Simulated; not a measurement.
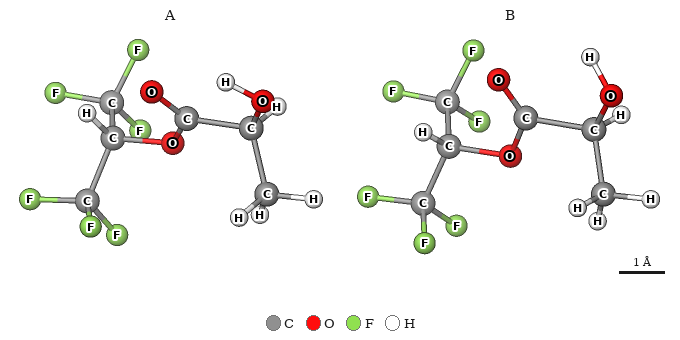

Two geometries of C₆H₆F₆O₃ (coarse preliminary run), drawn at one scale. One is the start of a relaxation, the other its converged end. Style: ball-and-stick. Shown from a free direction.

The calculation used RKS PBE-D4/def2-SVP. Settings: force threshold 0.03 eV/Å; at most 200 steps.

Which geometry has the lower energy?

Structure A is the relaxed one. The start comes from a force field. Over 13 geometry steps the energy falls by 22.3 kcal/mol. Largest force component: 5.5 eV/Å at the start, 0.011 eV/Å at the end. The largest move after the best rigid fit is that of an H atom, 0.93 Å. By element the largest moves are H 0.93 Å, F 0.69 Å, O 0.44 Å, C 0.33 Å. Some distances before and after: C–H 1.012 → 1.107 Å, C–C 1.604 → 1.521 Å, C–O 1.486 → 1.421 Å, C–O 1.161 → 1.215 Å. Bond angles that change, for instance: C–C–C 107.9° → 115.2°, H–C–H 101.0° → 108.2°, O–C–O 129.0° → 124.1°. Among other motions, groups turn about C–O by about 35°, C–O by about 35°.

The run behind this (21 atoms in its input) needed 12 s (wall time) on one NVIDIA H100 GPU, with 11 threads (processor not recorded). The program was a development build.
